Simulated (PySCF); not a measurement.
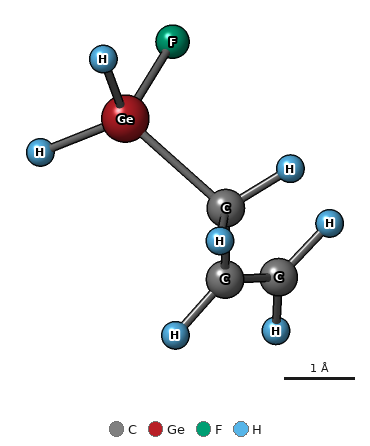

*The structure as given in the input (ball-and-stick view, seen at a tilt). Sticks mark near contacts.*

**C3H7FGe: NMR shielding calculation**

The run: NMR shielding calculation of C3H7FGe, SMILES C=C[CH2][GeH2][F]. Method and program: GIAO LC-wPBE/cc-pVDZ NMR shielding, non-relativistic, gas phase (PySCF 2.14.0).

The geometry comes from this level: GFN1-xTB. Figures and captions count atoms from 1; the log counts them from 0 in places.

**Input**
```
{"job": {"xc": "LC-wPBE", "basis": "cc-pVDZ", "kind": "nmr", "pop": false}, "charge": 0, "multiplicity": 1}
C      1.924012     0.516662     0.034795
C      1.055499    -0.483598     0.077668
C     -0.165746    -0.502523     0.940171
Ge    -1.755283     0.026559    -0.089579
F     -1.671081     1.776396    -0.050638
H      2.798236     0.481005    -0.601681
H      1.824139     1.393513     0.663058
H      1.199877    -1.355380    -0.558827
H     -0.308083    -1.495812     1.376237
H     -0.076027     0.209553     1.768689
H     -1.758082    -0.288955    -1.538120
H     -3.066264    -0.278106     0.538415
```

The first line tells a small driver script what to run in PySCF; the rest is the geometry in Å.

Command:
```bash
OMP_NUM_THREADS=1 python <driver script> task.json out
```

**Log**
```
coarse grid: 45560 points
cycle   1  E = -2294.8519852178  dE = -1.030e-01  |g| = 6.716e-01  |ddm| = 5.879e+00
cycle   2  E = -2294.8458460896  dE =  6.139e-03  |g| = 7.954e-01  |ddm| = 2.329e+00
cycle   3  E = -2294.9456653844  dE = -9.982e-02  |g| = 4.701e-02  |ddm| = 1.025e+00
cycle   4  E = -2294.9462817581  dE = -6.164e-04  |g| = 1.841e-02  |ddm| = 1.140e-01
cycle   5  E = -2294.9463832753  dE = -1.015e-04  |g| = 3.453e-03  |ddm| = 5.782e-02
cycle   6  E = -2294.9463878101  dE = -4.535e-06  |g| = 9.705e-04  |ddm| = 1.034e-02
final grid: 95872 points
cycle   7  E = -2294.9462160793  dE = -3.918e-07  |g| = 5.856e-04  |ddm| = 3.575e-03
cycle   8  E = -2294.9462160990  dE = -1.969e-08  |g| = 4.459e-04  |ddm| = 1.785e-03
cycle   9  E = -2294.9462161494  dE = -5.031e-08  |g| = 1.051e-04  |ddm| = 7.193e-04
cycle  10  E = -2294.9462161548  dE = -5.452e-09  |g| = 4.438e-05  |ddm| = 3.323e-04
cycle  11  E = -2294.9462161556  dE = -7.840e-10  |g| = 1.077e-05  |ddm| = 1.455e-04
```

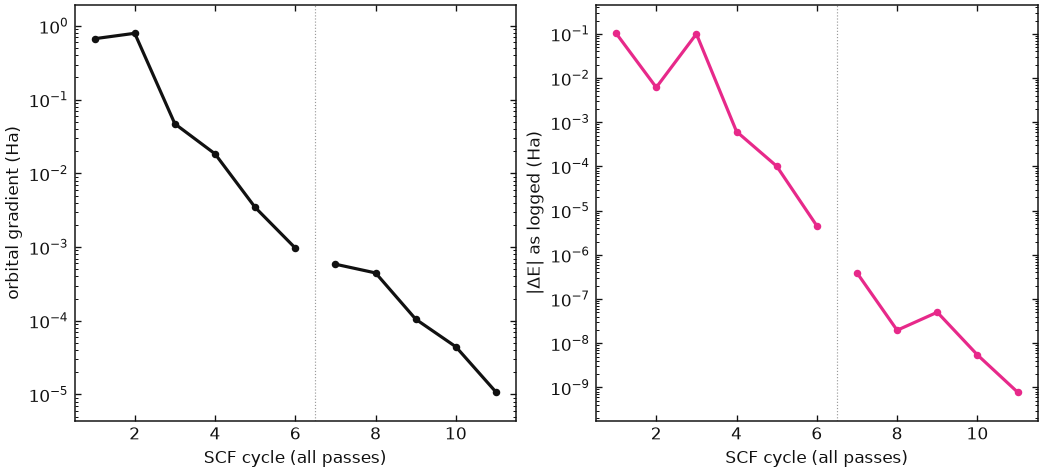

*Convergence of the self-consistent field: orbital gradient and size of the energy change against the SCF cycle. The dotted line marks the change from a coarse to the final integration grid.*

The first 6 cycles use a coarse grid, the final grid takes over at cycle 7, and the field converges after 11 cycles in all.

```
converged SCF energy = -2294.9462161556

GIAO shielding tensors (ppm)
atom      isotropic    diamagn.    paramagn.     s11        s22        s33       span
  0 C       81.310     253.845    -172.535    -30.251     97.909    176.272    206.522
  1 C       66.611     253.168    -186.557    -52.929     73.629    179.133    232.062
  2 C      177.587     246.977     -69.390    171.458    172.883    188.420     16.962
  3 Ge    1500.750    2754.329   -1253.580   1377.631   1461.375   1663.243    285.612
  4 F      450.168     468.695     -18.527    413.662    444.176    492.667     79.005
  5 H       26.297      29.662      -3.366     23.228     25.536     30.126      6.898
  6 H       25.997      32.342      -6.344     22.053     25.261     30.678      8.625
  7 H       25.420      31.780      -6.360     23.260     24.932     28.068      4.809
  8 H       29.975      29.348       0.626     25.594     27.980     36.350     10.756
  9 H       29.468      31.008      -1.541     25.969     27.895     34.539      8.570
 10 H       26.920      29.997      -3.077     20.674     21.852     38.234     17.560
 11 H       26.742      28.802      -2.061     19.951     21.721     38.553     18.603
```

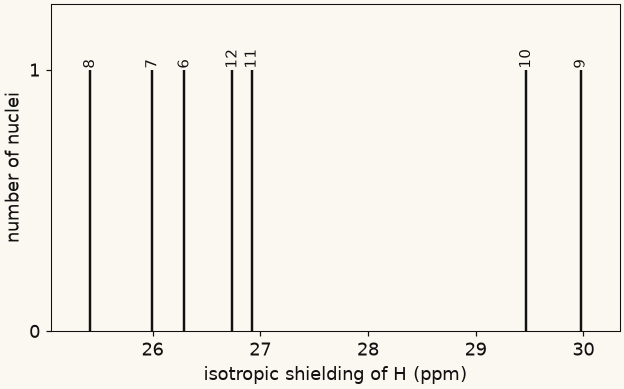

*Isotropic shieldings of the hydrogen nuclei in this fixed geometry, labelled by atom number; shielding grows to the right, so chemical shift grows to the left.*

The least shielded is H8 (25.4 ppm), the most shielded H9 (30.0 ppm).

**Key numbers**

| quantity | value |
| --- | --- |
| outcome | converged |
| total energy | −2294.946216 hartree |
| HOMO | −9.86 eV |
| LUMO | 2.60 eV |
| dipole moment | 2.56 D |
| isotropic shielding, C | 66.6 to 177.6 ppm |
| isotropic shielding, Ge | 1500.7 ppm |
| isotropic shielding, F | 450.2 ppm |
| isotropic shielding, H | 25.4 to 30.0 ppm |
| hardware | 1 CPU thread, shared host |
| wall time | 19 s |
| peak memory | 0.63 GiB |

**Remarks**

Spin–orbit coupling is left out, which matters for the heavy atoms.

Hardware used: one thread of Arm Neoverse V1. The machine was shared with other jobs.
